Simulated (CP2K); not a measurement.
# CHNOZn (SMILES C1=[N][Zn][O]1): PM6

What is the energy difference between two shapes of CHNOZn at PM6? 

The calculation is run with CP2K 2026.2.

3 further runs of the same task are left out: 1 that didn't finish, 2 set aside as unsound or not needed.

### Step 1. The molecule

The species is CHNOZn (5 atoms), meant as a singlet with charge 0. SMILES: `C1=[N][Zn][O]1`. The shape comes from GFN2-xTB, which is rough for such elements, and wasn't checked as a minimum.

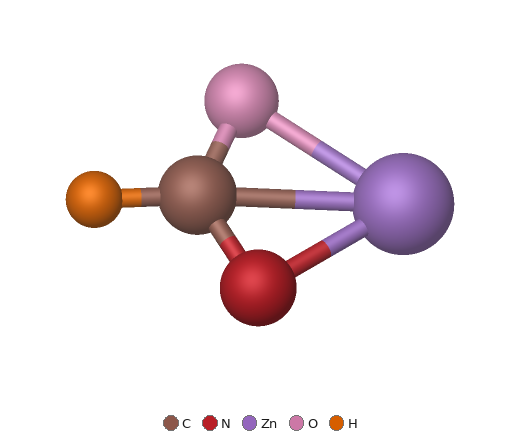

The structure, seen from a chosen angle (carbon brown, nitrogen red, zinc purple, oxygen pink, hydrogen orange).

### Step 2. Energy and gradient at PM6

Contents of molecule.inp:

```
&GLOBAL
  PROJECT molecule
  RUN_TYPE ENERGY_FORCE
  PRINT_LEVEL MEDIUM
&END GLOBAL

&FORCE_EVAL
  METHOD Quickstep
  &DFT
    &QS
      METHOD PM6
      EPS_DEFAULT 1.0E-10
      &SE
        &COULOMB
          CUTOFF [angstrom] 50
          RC_RANGE [angstrom] 0
        &END COULOMB
        &EXCHANGE
          CUTOFF [angstrom] 50
          RC_RANGE [angstrom] 0
        &END EXCHANGE
      &END SE
    &END QS
    # no periodic images
    &POISSON
      PERIODIC NONE
      POISSON_SOLVER ANALYTIC
    &END POISSON
    &SCF
      SCF_GUESS ATOMIC
      EPS_SCF 1.0E-06
      MAX_SCF 50
      &OT
        MINIMIZER DIIS
        PRECONDITIONER FULL_SINGLE_INVERSE
      &END OT
      &OUTER_SCF
        EPS_SCF 1.0E-06
        MAX_SCF 5
      &END OUTER_SCF
    &END SCF
    # extra output
    &PRINT
      &MOMENTS
        PERIODIC F
        REFERENCE COM
        MAX_MOMENT 1
      &END MOMENTS
      &MO_CUBES
        NLUMO 3
        NHOMO -1
        WRITE_CUBE F
      &END MO_CUBES
      &HIRSHFELD OFF
      &END HIRSHFELD
    &END PRINT
  &END DFT
  &SUBSYS
    # box in angstrom
    &CELL
      ABC 9.4 10.7 10
      PERIODIC NONE
    &END CELL
    &COORD
      SCALED T
      C    0.47487979   0.53856215   0.48031000
      N    0.51874255   0.54179019   0.59993500
      Zn   0.57274255   0.37418271   0.56977400
      O    0.47992021   0.44793411   0.40006500
      H    0.42725745   0.62581729   0.44452200
    &END COORD
  &END SUBSYS
  &PRINT
    &FORCES ON
    &END FORCES
  &END PRINT
&END FORCE_EVAL
```

Started as:

```sh
$ OMP_NUM_THREADS=1 cp2k.psmp -i molecule.inp -o molecule.out
```

The program printed:

```text
CP2K| version string:                                       CP2K version 2026.2
 CP2K| Input file name                                              molecule.inp

 GLOBAL| Basis set file name                                           BASIS_SET
 GLOBAL| Potential file name                                           POTENTIAL
 GLOBAL| Coordinate file name                                      __STD_INPUT__
 GLOBAL| Method name                                                        CP2K
 GLOBAL| Project name                                                   molecule
 GLOBAL| Run type                                                   ENERGY_FORCE
 GLOBAL| FFT library                                                       FFTW3
 GLOBAL| Diagonalization library                                       ScaLAPACK
 GLOBAL| Global print level                                               MEDIUM
 GLOBAL| Total number of message passing processes                             1
 GLOBAL| Number of threads for this process                                    1
 GLOBAL| CPU model name                                                  UNKNOWN

 CELL| Volume [angstrom^3]:                                          1005.800000
 CELL| Vector a [angstrom]:       9.400     0.000     0.000   |a| =     9.400000
 CELL| Vector b [angstrom]:       0.000    10.700     0.000   |b| =    10.700000
 CELL| Vector c [angstrom]:       0.000     0.000    10.000   |c| =    10.000000
 CELL| Angle (b,c), alpha [degree]:                                    90.000000
 CELL| Angle (a,c), beta  [degree]:                                    90.000000
 CELL| Angle (a,b), gamma [degree]:                                    90.000000
 CELL| Numerically orthorhombic:                                             YES
 CELL| Periodicity                                                          NONE

 GENERATE|  Preliminary Number of Bonds generated:                             0
 GENERATE|  Achieved consistency in connectivity generation.

                                   2008 - 2015

 SEMIEMPIRICAL|                             Coulomb Integral cutoff/taper values
 SEMIEMPIRICAL| Cutoff [a.u.]                                             94.486
 SEMIEMPIRICAL| Taper  [a.u.]                                             94.486
 SEMIEMPIRICAL| Range  [a.u.]                                              0.000

 SEMIEMPIRICAL|                            Exchange Integral cutoff/taper values
 SEMIEMPIRICAL| Cutoff [a.u.]                                             94.486
 SEMIEMPIRICAL| Taper  [a.u.]                                             94.486
 SEMIEMPIRICAL| Range  [a.u.]                                              0.000

 ATOMIC KIND INFORMATION

  1. Atomic kind: C                                     Number of atoms:       1

     Orbital Basis Set                                             Carbon_STO-6G

       Number of orbital shell sets:                                           2
       Number of orbital shells:                                               2
       Number of primitive Cartesian functions:                               12
       Number of Cartesian basis functions:                                    4
       Number of spherical basis functions:                                    4
       Norm type:                                                              2

     AE Potential information for                                         Carbon
       Gaussian exponent of the core charge distribution:               3.373250
       Electronic configuration (s p d ...):                       2   2   0   0

  2. Atomic kind: N                                     Number of atoms:       1

     Orbital Basis Set                                           Nitrogen_STO-6G

       Number of orbital shell sets:                                           2
       Number of orbital shells:                                               2
       Number of primitive Cartesian functions:                               12
       Number of Cartesian basis functions:                                    4
       Number of spherical basis functions:                                    4
       Norm type:                                                              2

     AE Potential information for                                       Nitrogen
       Gaussian exponent of the core charge distribution:               3.555556
       Electronic configuration (s p d ...):                       2   3   0   0

  3. Atomic kind: Zn                                    Number of atoms:       1

     Orbital Basis Set                                               Zinc_STO-6G

       Number of orbital shell sets:                                           2
       Number of orbital shells:                                               2
       Number of primitive Cartesian functions:                               12
       Number of Cartesian basis functions:                                    4
       Number of spherical basis functions:                                    4
       Norm type:                                                              2

     AE Potential information for                                           Zinc
       Gaussian exponent of the core charge distribution:               1.280000
       Electronic configuration (s p d ...):                       2   0   0   0

  4. Atomic kind: O                                     Number of atoms:       1

     Orbital Basis Set                                             Oxygen_STO-6G

[... 105 lines left out ...]

  Step     Update method      Time    Convergence         Total energy    Change
  ------------------------------------------------------------------------------
     1 OT DIIS     0.80E-01    0.0     0.40034794       -19.6200723514 -1.96E+01
     2 OT DIIS     0.80E-01    0.0     0.23293169       -21.3210786078 -1.70E+00
     3 OT DIIS     0.80E-01    0.0     0.20792179       -21.8273019164 -5.06E-01
[... 46 lines of this table left out ...]
    50 OT DIIS     0.80E-01    0.0     0.00009918       -23.2046887542 -1.50E-06

  Leaving inner SCF loop after reaching    50 steps.

  Core-core repulsion energy [eV]:                            862.90994274112597
  Core Hamiltonian energy [eV]:                             -1049.73730591423373
  Two-electron integral energy [eV]:                         -889.20865957816886
  Electronic energy [eV]:                                   -1494.34163570331816

  Total energy [eV]:                                         -631.43169296219230

  Atomic reference energy [eV]:                               634.40587295904038
  Heat of formation [kcal/mol]:                                68.58622551206739

  outer SCF iter =    1 RMS gradient =   0.99E-04 energy =        -23.2046887542

  ----------------------------------- OT ---------------------------------------
  Minimizer      : DIIS                : direct inversion
                                         in the iterative subspace
                                         using   7 DIIS vectors
                                         safer DIIS on
  Preconditioner : FULL_SINGLE_INVERSE : inversion of
                                         H + eS - 2*(Sc)(c^T*H*c+const)(Sc)^T
  Precond_solver : DEFAULT
  stepsize       :    0.08000000                  energy_gap     :    0.08000000
  eps_taylor     :   0.10000E-15                  max_taylor     :             4
  ----------------------------------- OT ---------------------------------------

  Step     Update method      Time    Convergence         Total energy    Change
  ------------------------------------------------------------------------------
     1 OT DIIS     0.80E-01    0.0     0.00037753       -23.2046897198 -9.66E-07
     2 OT DIIS     0.80E-01    0.0     0.00027232       -23.2046911873 -1.47E-06
     3 OT DIIS     0.80E-01    0.0     0.00017977       -23.2046926681 -1.48E-06
[... 12 lines of this table left out ...]
    16 OT DIIS     0.80E-01    0.0     0.00000093       -23.2046948531 -1.08E-10

  *** SCF run converged in    16 steps ***

  Core-core repulsion energy [eV]:                            862.90994274112597
  Core Hamiltonian energy [eV]:                             -1049.71899438581931
  Two-electron integral energy [eV]:                         -889.24561455434559
  Electronic energy [eV]:                                   -1494.34180166299234

  Total energy [eV]:                                         -631.43185892186625

  Atomic reference energy [eV]:                               634.40587295904038
  Heat of formation [kcal/mol]:                                68.58239839076415

  outer SCF iter =    2 RMS gradient =   0.93E-06 energy =        -23.2046948531
  outer SCF loop converged in   2 iterations or   66 steps

 POPULATION ANALYSIS

  # Atom   Element   Kind        Atomic population                    Net charge
       1      C         1                 3.674533                      0.325467
       2      N         2                 5.501898                     -0.501898
       3      Zn        3                 1.440056                      0.559944
       4      O         4                 6.579771                     -0.579771
       5      H         5                 0.803742                      0.196258
 # Total charge                          18.000000                      0.000000

 SE_DIPOLE| Dipole type                                             non-periodic
 SE_DIPOLE| Moment [a.u.]          -0.56383315       1.34390655      -0.29122391
 SE_DIPOLE| Moment [Debye]         -1.43312079       3.41586941      -0.74021727
 SE_DIPOLE| Derivative [a.u.]       0.00000000       0.00000000       0.00000000

 *** WARNING in qs_scf_post_se.F:140 :: Printing of MO cube files not ***
 *** implemented for Semi-Empirical method.                           ***

 ENERGY| Total FORCE_EVAL ( QS ) energy [hartree]            -23.204694853127243

 FORCES| Atomic forces [hartree/bohr]
 FORCES|   Atom     x               y               z               |f|
 FORCES|      1 -3.81214183E-02  8.43079712E-02 -2.58145805E-02   9.60597164E-02
 FORCES|      2  1.97509429E-02  2.05196930E-02  7.54295713E-02   8.06274009E-02
 FORCES|      3  2.07087731E-02 -5.43175533E-02  5.90759033E-03   5.84307240E-02
 FORCES|      4  6.08980977E-03 -6.18547710E-02 -4.26359249E-02   7.53718818E-02
 FORCES|      5 -8.42810751E-03  1.13446601E-02 -1.28866563E-02   1.91259045E-02
 FORCES| Sum     2.77555756E-17 -1.11022302E-16  4.44089210E-16
 FORCES| Total atomic force                                       4.58597372E-16

 MEMORY| Estimated peak process memory [MiB]                                 139

 -------------------------------------------------------------------------------
 ----                             MULTIGRID INFO                            ----
 -------------------------------------------------------------------------------
 total grid count     :          2970              cutoff [a.u.]            1.00

 -------------------------------------------------------------------------------
 -                                                                             -
 -                                T I M I N G                                  -
 -                                                                             -
 -------------------------------------------------------------------------------
 SUBROUTINE                       CALLS  ASD         SELF TIME        TOTAL TIME
                                MAXIMUM       AVERAGE  MAXIMUM  AVERAGE  MAXIMUM
 CP2K                                 1  1.0    0.002    0.002    0.364    0.364
 qs_forces                            1  2.0    0.000    0.000    0.358    0.358
 qs_energies                          1  3.0    0.000    0.000    0.357    0.357
 scf_env_do_scf                       1  4.0    0.000    0.000    0.355    0.355
 scf_env_do_scf_inner_loop           66  5.0    0.003    0.003    0.347    0.347
 qs_scf_new_mos                      66  6.0    0.000    0.000    0.316    0.316
 qs_scf_loop_do_ot                   66  7.0    0.000    0.000    0.316    0.316
 ot_scf_mini                         66  8.0    0.000    0.000    0.301    0.301
 dbcsr_multiply_generic            1328 11.2    0.017    0.017    0.270    0.270
 ot_mini                             66  9.0    0.000    0.000    0.207    0.207
 qs_ot_get_derivative                66 10.0    0.000    0.000    0.172    0.172
 make_m2s                          2656 12.2    0.008    0.008    0.114    0.114
 qs_ot_get_derivative_diag           49 11.0    0.000    0.000    0.104    0.104
 multiply_cannon                   1328 12.2    0.047    0.047    0.074    0.074
 qs_ot_get_p                         68  8.9    0.000    0.000    0.067    0.067
 -------------------------------------------------------------------------------

 -------------------------------------------------------------------------------
```

Wall time 0.56 s (1 thread of Arm Neoverse V2, shared host).

(Continued in part 2 of 2.)
